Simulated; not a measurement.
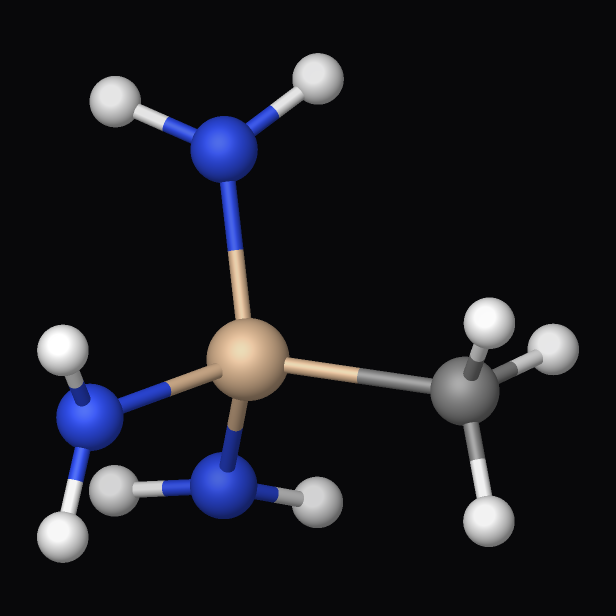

Colours: carbon grey, silicon light orange, nitrogen blue, hydrogen white.

Computed geometry: PBE0-D4/def2-TZVP optimisation.

Question: Count the atoms of each element.

Answer: CH₉N₃Si, 14 atoms: 1 carbon, 9 hydrogen, 3 nitrogen and 1 silicon.

Question: Name some functional groups or characteristic bonds that it holds.

Answer: Among them: Si–N bond.

The parts below concern this one geometry. Atoms keep their numbers from picture to picture.

## Geometry

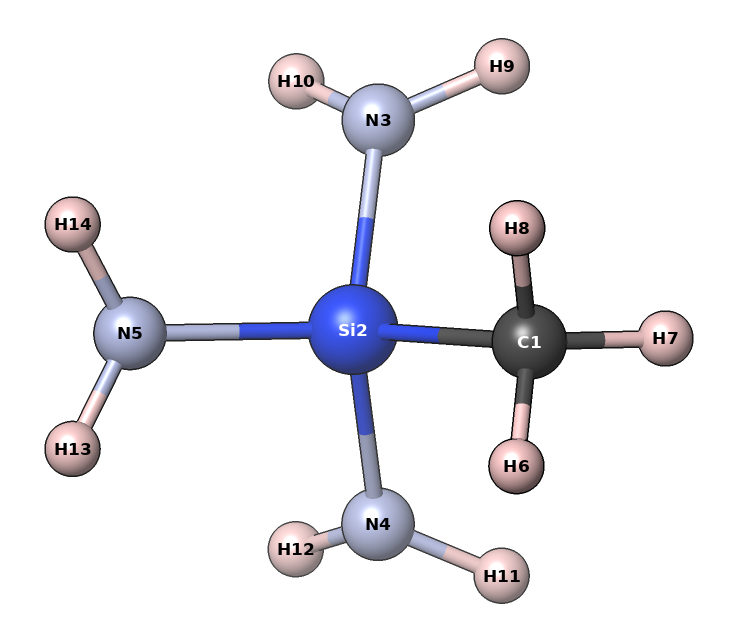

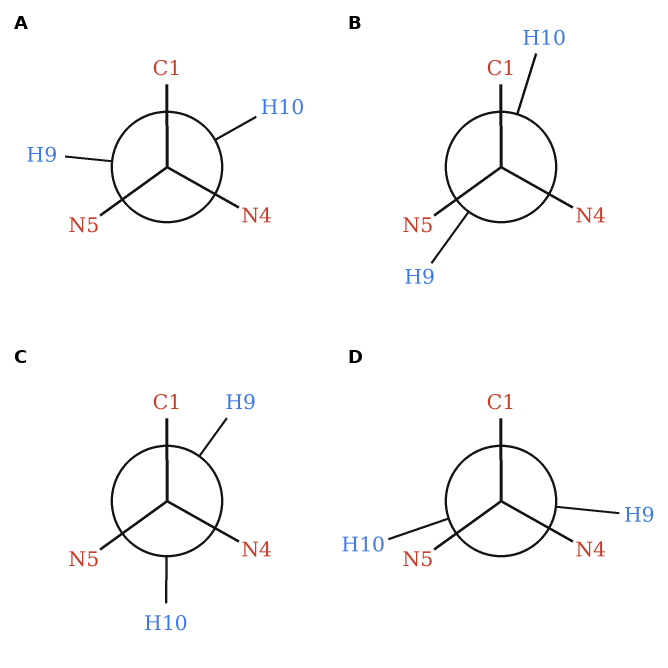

Depth is shown by fading: the farther an atom, the more it takes the colour of the background. Bonds that would overlap in a projection are set slightly apart.

Question: Which Newman projection shows the view along Si2–N3, with Si2 in front?

Answer: C. The torsion angle N4–Si2–N3–H9 is −83°, about perpendicular.

## Charges

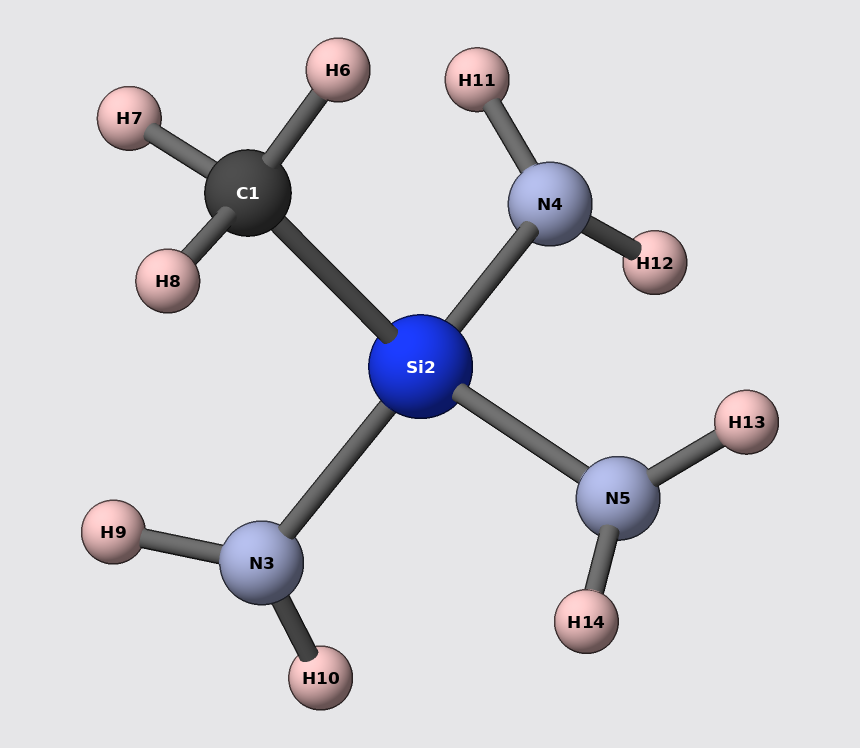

The questions are on Mulliken charges. Method: RKS r2SCAN-D4/def2-TZVPP.

Give the Mulliken charges atom by atom.

```
atom  value (e)
  C1      −0.34
 Si2       0.63
  N3      −0.45
  N4      −0.45
  N5      −0.47
  H6       0.07
  H7       0.06
  H8       0.07
  H9       0.14
 H10       0.15
 H11       0.14
 H12       0.15
 H13       0.15
 H14       0.15
```

## Electronic properties

Level of theory: RKS ωB97M-V/def2-TZVPP.

Predict the main results.

- dipole moment: 0.81 D
- HOMO energy (Kohn–Sham orbital): −9.10 eV
- LUMO energy (Kohn–Sham orbital): 2.20 eV
- HOMO–LUMO gap: 11.30 eV

## Vibrations

Harmonic vibrations computed with RKS PBE0-D4/def2-TZVP at a stationary point of the same level.

Question: List the wavenumbers.

Answer: 36 modes: 130, 184, 195, 265, 276, 282, 307, 344, 360, 408, 438, 442, 660, 728, 731, 798, 806, 837, 857, 935, 944, 1275, 1453, 1454, 1571, 1580, 1582, 3045, 3122, 3140, 3603, 3604, 3617, 3699, 3699, 3716 cm⁻¹.

Mulliken values depend strongly on the basis set and can even reverse the polarity of a bond.

Wall time of the runs with 14 atoms in the input: r2SCAN-D4/def2-TZVPP single point, 3.9 s; wB97M-V/def2-TZVPP single point, 10 s; PBE0-D4/def2-TZVP relaxation, 28 s; PBE0-D4/def2-TZVP vibrational analysis, 2.9 min. They ran on 4 threads of Intel Xeon at 2.8 GHz. Launch command: `dft run in.yaml --threads 4 --pin off --events-out ev --progress --plain --max-ram 10444MiB`. Each time covers all that its run computed. The hosts were shared with other jobs. The program was a development build.
